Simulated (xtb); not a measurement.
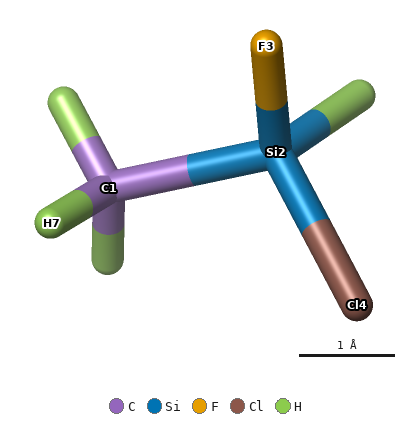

Fig. 1: The input geometry (stick view, seen at a tilt; atoms are numbered from 1 in the order of the input). Bond lengths as drawn: Cl–Si 2.01 Å, C–H 1.09 Å, C–Si 1.89 Å, F–Si 1.61 Å and H–Si 1.45 Å.

**Frequency calculation of CH₄ClFSi**

The run: frequency calculation of CH₄ClFSi. Method and program: GFN2-xTB (xtb 6.7.1).

The geometry was optimised with GFN2-xTB.

Input (geom.xyz):
```
8
start
C     -0.284350     0.974830     0.077687
Si     0.355462    -0.789860    -0.137532
F      0.849539    -1.300188     1.311160
Cl    -1.105521    -2.038538    -0.710337
H      0.495594     1.628272     0.457809
H     -0.635811     1.392414    -0.861086
H     -1.112761     1.008889     0.782446
H      1.529949    -0.932919    -0.975948
```

File input.inp:
```
$hess
   step=0.002
$end
```

Launch command:
```bash
xtb geom.xyz --input input.inp --hess --gfn 2 > xtb.out 2> xtb.err
```

What the program printed:
```
* xtb version 6.7.1
   ID    Z sym.   atoms
    1    6 C      1
    2   14 Si     2
    3    9 F      3
    4   17 Cl     4
    5    1 H      5-8

           -------------------------------------------------
          |                Calculation Setup                |
           -------------------------------------------------

          program call               : xtb geom.xyz --input input.inp --hess --gfn 2
          coordinate file            : geom.xyz
          omp threads                :                     1

           -------------------------------------------------
          |                 G F N 2 - x T B                 |
           -------------------------------------------------

      * Hamiltonian:
        H0-scaling (s, p, d)           1.850000    2.230000    2.230000
        zeta-weighting                 0.500000
      * Dispersion:
        s8                             2.700000
        a1                             0.520000
        a2                             5.000000
        s9                             5.000000
      * Repulsion:
        kExp                           1.500000    1.000000
        rExp                           1.000000
      * Coulomb:
        alpha                          2.000000
        third order                    shell-resolved
        anisotropic                    true
        a3                             3.000000
        a5                             4.000000
        cn-shift                       1.200000
        cn-exp                         4.000000
        max-rad                        5.000000

          ...................................................
          :                      SETUP                      :
          :.................................................:
          :  # basis functions                  32          :
          :  # atomic orbitals                  30          :
          :  # shells                           14          :
          :  # electrons                        26          :
          :  max. iterations                   250          :
          :  Hamiltonian                  GFN2-xTB          :
          :  restarted?                      false          :
          :  GBSA solvation                  false          :
          :  PC potential                    false          :
          :  electronic temp.          300.0000000     K    :
          :  accuracy                    1.0000000          :
          :  -> integral cutoff          0.2500000E+02      :
          :  -> integral neglect         0.1000000E-07      :
          :  -> SCF convergence          0.1000000E-05 Eh   :
          :  -> wf. convergence          0.1000000E-03 e    :
          :  Broyden damping             0.4000000          :
          :  net charge                          0          :
          :  unpaired electrons                  0          :
          ...................................................

 iter      E             dE          RMSdq      gap      omega  full diag
   1    -15.3039170 -0.153039E+02  0.618E+00    7.72       0.0  T
   2    -15.3784616 -0.745446E-01  0.258E+00    6.30       1.0  T
   3    -15.3836302 -0.516862E-02  0.201E+00    6.88       1.0  T
   4    -15.3900091 -0.637893E-02  0.864E-01    6.48       1.0  T
   5    -15.3892957  0.713428E-03  0.616E-01    6.73       1.0  T
   6    -15.3904267 -0.113095E-02  0.126E-01    6.61       1.0  T
   7    -15.3904481 -0.214421E-04  0.386E-02    6.59       1.0  T
   8    -15.3904449  0.319009E-05  0.371E-02    6.60       1.0  T
   9    -15.3904486 -0.372163E-05  0.195E-02    6.59       1.8  T
  10    -15.3904498 -0.120926E-05  0.940E-03    6.60       3.8  T
  11    -15.3904501 -0.299127E-06  0.414E-03    6.59       8.5  T
  12    -15.3904502 -0.158335E-07  0.114E-03    6.59      31.1  T
  13    -15.3904502 -0.251031E-08  0.753E-04    6.59      47.0  T
  14    -15.3904502 -0.124786E-08  0.388E-04    6.59      91.1  T

   *** convergence criteria satisfied after 14 iterations ***

         #    Occupation            Energy/Eh            Energy/eV
      -------------------------------------------------------------
         1        2.0000           -1.0595123             -28.8308
       ...           ...                  ...                  ...
         7        2.0000           -0.5147750             -14.0077
         8        2.0000           -0.4868164             -13.2469
         9        2.0000           -0.4840795             -13.1725
        10        2.0000           -0.4589363             -12.4883
        11        2.0000           -0.4520892             -12.3020
        12        2.0000           -0.4408523             -11.9962
        13        2.0000           -0.4262117             -11.5978 (HOMO)
        14                         -0.1838711              -5.0034 (LUMO)
        15                         -0.1770723              -4.8184
        16                         -0.1401814              -3.8145
        17                         -0.0304141              -0.8276
        18                         -0.0212485              -0.5782
       ...                                ...                  ...
        30                          0.8828305              24.0230
      -------------------------------------------------------------
                  HL-Gap            0.2423407 Eh            6.5944 eV
             Fermi-level           -0.3050414 Eh           -8.3006 eV

 SCC (total)                   0 d,  0 h,  0 min,  0.006 sec
 SCC setup                      ...        0 min,  0.000 sec (  1.320%)
 Dispersion                     ...        0 min,  0.000 sec (  0.594%)
 classical contributions        ...        0 min,  0.000 sec (  0.237%)
 integral evaluation            ...        0 min,  0.001 sec ( 15.999%)
 iterations                     ...        0 min,  0.003 sec ( 52.446%)
 molecular gradient             ...        0 min,  0.002 sec ( 27.681%)
 printout                       ...        0 min,  0.000 sec (  1.568%)

         :::::::::::::::::::::::::::::::::::::::::::::::::::::
         ::                     SUMMARY                     ::
         :::::::::::::::::::::::::::::::::::::::::::::::::::::
         :: total energy             -15.296573733620 Eh    ::
         :: gradient norm              0.000022728800 Eh/a0 ::
         :: HOMO-LUMO gap              6.594425016720 eV    ::
         ::.................................................::
         :: SCC energy               -15.390447978257 Eh    ::
         :: -> isotropic ES            0.033668361400 Eh    ::
         :: -> anisotropic ES          0.000485201575 Eh    ::
         :: -> anisotropic XC          0.001850268521 Eh    ::
         :: -> dispersion             -0.004353948357 Eh    ::
         :: repulsion energy           0.093874244637 Eh    ::
         :: add. restraining           0.000000000000 Eh    ::
         :: total charge               0.000000000000 e     ::
         :::::::::::::::::::::::::::::::::::::::::::::::::::::

           -------------------------------------------------
          |                Numerical Hessian                |
           -------------------------------------------------
step length          :   0.00200
SCC accuracy         :   0.30000
Hessian scale factor :   1.00000
frozen atoms in %    :   0.00000    0
RMS gradient         :   0.00002
estimated CPU  time      0.00 min

writing file <hessian>.

 projected vibrational frequencies (cm⁻¹)
eigval :       -0.00    -0.00     0.00     0.00     0.00     0.00
eigval :       96.61   157.68   188.99   234.97   500.15   625.67
eigval :      652.96   750.73   806.95   834.80   851.51  1378.68
eigval :     1466.60  1472.27  2358.82  3023.58  3045.96  3050.86
           -------------------------------------------------
          |                Property Printout                |
           -------------------------------------------------

    * Orbital Energies and Occupations

         #    Occupation            Energy/Eh            Energy/eV
      -------------------------------------------------------------
         1        2.0000           -1.0595115             -28.8308
         2        2.0000           -0.8529835             -23.2109
         3        2.0000           -0.6807519             -18.5242
         4        2.0000           -0.5820648             -15.8388
         5        2.0000           -0.5214641             -14.1898
         6        2.0000           -0.5199928             -14.1497
         7        2.0000           -0.5147746             -14.0077
         8        2.0000           -0.4868180             -13.2470
         9        2.0000           -0.4840814             -13.1725
        10        2.0000           -0.4589365             -12.4883
        11        2.0000           -0.4520893             -12.3020
        12        2.0000           -0.4408519             -11.9962
        13        2.0000           -0.4262123             -11.5978 (HOMO)
        14                         -0.1838731              -5.0034 (LUMO)
        15                         -0.1770731              -4.8184
        16                         -0.1401826              -3.8146
        17                         -0.0304153              -0.8276
        18                         -0.0212491              -0.5782
        19                         -0.0045326              -0.1233
        20                          0.0172154               0.4685
        21                          0.0177652               0.4834
        22                          0.0314174               0.8549
        23                          0.0436716               1.1884
        24                          0.1624162               4.4196
       ...                                ...                  ...
        30                          0.8828299              24.0230
      -------------------------------------------------------------
                  HL-Gap            0.2423392 Eh            6.5944 eV
             Fermi-level           -0.3050427 Eh           -8.3006 eV

     #   Z          covCN         q      C6AA      α(0)
     1   6 C        3.651    -0.202    24.847     7.159
     2  14 Si       3.307     0.573   116.614    21.863
     3   9 F        0.705    -0.264    11.930     4.078
     4  17 Cl       0.805    -0.219   105.957    15.747
     5   1 H        0.925     0.048     2.350     2.397
     6   1 H        0.925     0.044     2.398     2.422
     7   1 H        0.925     0.060     2.195     2.317
     8   1 H        0.922    -0.040     3.863     3.074

 Mol. C6AA /au·bohr⁶  :       1268.045127
 Mol. C8AA /au·bohr⁸  :      47869.129530
 Mol. α(0) /au        :         59.056885

Wiberg/Mayer (AO) data.
largest (>0.10) Wiberg bond orders for each atom

 ---------------------------------------------------------------------------
     #   Z sym  total        # sym  WBO       # sym  WBO       # sym  WBO
 ---------------------------------------------------------------------------
     1   6 C    3.987 --     6 H    0.987     5 H    0.985     7 H    0.974
                             2 Si   0.923
     2  14 Si   4.039 --     4 Cl   1.117     3 F    1.085     1 C    0.923
                             8 H    0.878
     3   9 F    1.197 --     2 Si   1.085
     4  17 Cl   1.244 --     2 Si   1.117
     5   1 H    0.998 --     1 C    0.985
     6   1 H    0.998 --     1 C    0.987
     7   1 H    0.996 --     1 C    0.974
     8   1 H    0.998 --     2 Si   0.878
 ---------------------------------------------------------------------------

Topologies differ in total number of bonds
Writing topology from bond orders to xtbtopo.mol

molecular dipole:
                 x           y           z       tot (Debye)
 q only:        0.276       0.714      -0.405
   full:        0.155       0.789      -0.395       2.278
molecular quadrupole (traceless):
                xx          xy          yy          xz          yz          zz
 q only:        1.218      -1.701      -1.785      -2.396       0.931       0.567
  q+dip:        1.425      -1.758      -1.343      -3.533       1.200      -0.082
   full:        1.027      -1.485      -0.940      -2.994       1.145      -0.086
Molecule has no symmetry elements
It seems to be the C1 point group

           -------------------------------------------------
          |               Frequency Printout                |
           -------------------------------------------------
 projected vibrational frequencies (cm⁻¹)
eigval :       -0.00    -0.00     0.00     0.00     0.00     0.00
eigval :       96.61   157.68   188.99   234.97   500.15   625.67
eigval :      652.96   750.73   806.95   834.80   851.51  1378.68
eigval :     1466.60  1472.27  2358.82  3023.58  3045.96  3050.86
 reduced masses (amu)
   1: 15.05   2: 21.40   3: 24.98   4: 27.36   5: 29.77   6: 21.26   7:  1.66   8: 18.41
   9: 21.10  10: 20.65  11: 28.95  12:  2.01  13:  2.91  14: 16.82  15: 14.18  16:  4.31
  17: 11.58  18:  3.11  19:  1.58  20:  1.58  21:  1.86  22:  1.78  23:  1.88  24:  1.53
 IR intensities (km·mol⁻¹)
   1:  1.18   2:  0.38   3:  0.87   4:  0.49   5:  0.38   6:  0.64   7:  0.08   8:  1.36
   9: 15.45  10: 25.20  11: 53.14  12:162.83  13: 95.14  14:102.59  15: 73.18  16:158.47
  17:234.27  18: 27.54  19:  1.70  20:  1.66  21:197.63  22: 15.50  23: 19.36  24:  6.40
 Raman intensities (Ä⁴*amu⁻¹)
   1:  0.00   2:  0.00   3:  0.00   4:  0.00   5:  0.00   6:  0.00   7:  0.00   8:  0.00
   9:  0.00  10:  0.00  11:  0.00  12:  0.00  13:  0.00  14:  0.00  15:  0.00  16:  0.00
  17:  0.00  18:  0.00  19:  0.00  20:  0.00  21:  0.00  22:  0.00  23:  0.00  24:  0.00
 output can be read by thermo (or use thermo option).
 writing <g98.out> molden fake output.
 recommended (thermochemical) frequency scaling factor: 1.0
           -------------------------------------------------
          |             Thermodynamic Functions             |
           -------------------------------------------------

c1  symmetry found (for desy threshold:  0.10E+00) used in thermo

          ...................................................
          :                      SETUP                      :
          :.................................................:
          :  # frequencies                          18      :
          :  # imaginary freq.                       0      :
          :  linear?                             false      :
          :  only rotor calc.                    false      :
          :  symmetry                               c1      :
          :  rotational number                       1      :
          :  scaling factor                  1.0000000      :
          :  rotor cutoff                   50.0000000 cm⁻¹ :
          :  imag. cutoff                  -20.0000000 cm⁻¹ :
          :.................................................:

    mode    ω/cm⁻¹     T·S(HO)/kcal·mol⁻¹    T·S(FR)/kcal·mol⁻¹   T·S(vib)
   ------------------------------------------------------------------------
       1     96.61    -1.04995 ( 93.31%)    -0.86108 (  6.69%)    -1.03731
       2    157.68    -0.76847 ( 99.00%)    -0.71609 (  1.00%)    -0.76795
       3    188.99    -0.66719 ( 99.51%)    -0.66247 (  0.49%)    -0.66716
       4    234.97    -0.54880 ( 99.80%)    -0.59800 (  0.20%)    -0.54890
   ------------------------------------------------------------------------

   temp. (K)  partition function   enthalpy   heat capacity  entropy
                                   cal/mol     cal/K/mol   cal/K/mol   J/K/mol
 298.15  VIB   16.3                 2060.927     13.382     12.416
         ROT  0.123E+06              888.752      2.981     26.278
         INT  0.201E+07             2949.680     16.363     38.694
         TR   0.947E+27             1481.254      4.968     39.657
         TOT                        4430.9338    21.3312    78.3514   327.8223

       T/K    H(0)-H(T)+PV         H(T)/Eh          T*S/Eh         G(T)/Eh
   ------------------------------------------------------------------------
    298.15    0.706114E-02    0.560367E-01    0.372273E-01    0.188094E-01
   ------------------------------------------------------------------------

         :::::::::::::::::::::::::::::::::::::::::::::::::::::
         ::                  THERMODYNAMIC                  ::
         :::::::::::::::::::::::::::::::::::::::::::::::::::::
         :: total free energy         -15.277764341265 Eh   ::
         ::.................................................::
         :: total energy              -15.296573733819 Eh   ::
         :: zero point energy           0.048975529764 Eh   ::
         :: G(RRHO) w/o ZPVE           -0.030166137210 Eh   ::
         :: G(RRHO) contrib.            0.018809392554 Eh   ::
         :::::::::::::::::::::::::::::::::::::::::::::::::::::

           -------------------------------------------------
          | TOTAL ENERGY              -15.296573733819 Eh   |
          | TOTAL ENTHALPY            -15.240537061651 Eh   |
          | TOTAL FREE ENERGY         -15.277764341265 Eh   |
          | GRADIENT NORM               0.000022050776 Eh/α |
          | HOMO-LUMO GAP               6.594385285436 eV   |
           -------------------------------------------------

------------------------------------------------------------------------
------------------------------------------------------------------------
 total:
 *  cpu-time:     0 d,  0 h,  0 min,  0.203 sec
 * ratio c/w:     0.983 speedup
 SCF:
 *  cpu-time:     0 d,  0 h,  0 min,  0.006 sec
 * ratio c/w:     0.967 speedup
 analytical hessian:
 *  cpu-time:     0 d,  0 h,  0 min,  0.187 sec
 * ratio c/w:     0.984 speedup
```

File vibspectrum:
```
$vibrational spectrum
#  mode     symmetry     wave number   IR intensity    selection rules
#                         cm**(-1)      (km*mol⁻¹)        IR
     1                      -0.00         0.00000          -
     2                      -0.00         0.00000          -
     3                       0.00         0.00000          -
     4                       0.00         0.00000          -
     5                       0.00         0.00000          -
     6                       0.00         0.00000          -
     7        a             96.61         0.07584         YES
     8        a            157.68         1.36177         YES
     9        a            188.99        15.45316         YES
    10        a            234.97        25.19805         YES
    11        a            500.15        53.13763         YES
    12        a            625.67       162.82842         YES
    13        a            652.96        95.13802         YES
    14        a            750.73       102.59033         YES
    15        a            806.95        73.17735         YES
    16        a            834.80       158.46757         YES
    17        a            851.51       234.26924         YES
    18        a           1378.68        27.53947         YES
    19        a           1466.60         1.69889         YES
    20        a           1472.27         1.66172         YES
    21        a           2358.82       197.62823         YES
    22        a           3023.58        15.50005         YES
    23        a           3045.96        19.36379         YES
    24        a           3050.86         6.39504         YES
$end
```

Standard error:
```
normal termination of xtb
```

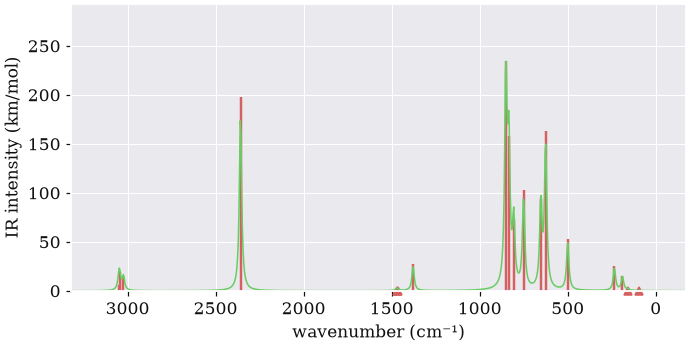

Fig. 2: Harmonic infrared spectrum, unscaled: sticks (degenerate modes added up, dark ones marked on the axis) with a Lorentzian envelope of 16 cm⁻¹ full width, scaled to the tallest stick. 18 modes from 97 to 3051 cm⁻¹, none imaginary. The strongest line is at 852 cm⁻¹ (234 km/mol).

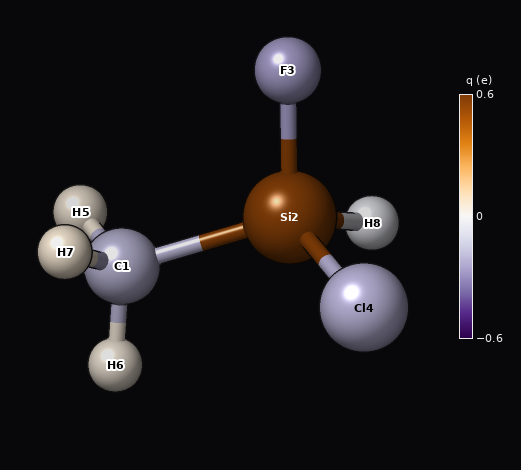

Fig. 3: Mulliken charges, as the colour of each atom (ball-and-stick view, seen at a tilt; atoms are numbered from 1 in the order of the input). By element: C −0.20, Si +0.57, F −0.26, Cl −0.22 and H −0.04 to +0.06 e.

Summary:

| quantity | value |
| --- | --- |
| outcome | converged |
| electrons treated | 26 |
| total energy | −15.296574 hartree |
| dispersion energy | −0.004354 hartree |
| basis functions | 32 |
| HOMO | −11.60 eV |
| LUMO | −5.00 eV |
| zero-point energy | 0.048976 hartree |
| dipole moment | 2.28 D |
| wavenumbers, lowest and highest | 97 and 3051 cm⁻¹ |
| hardware | 1 thread of Intel Xeon @ 2.70GHz, 189 GiB of memory available, shared host |
| peak memory | 0.072 GiB |

Notes:

Settings noted for this run: method = gfn2-xtb; task = frequencies; x = {"hess_step": 0.002}; geo = {"prev": "A"}.
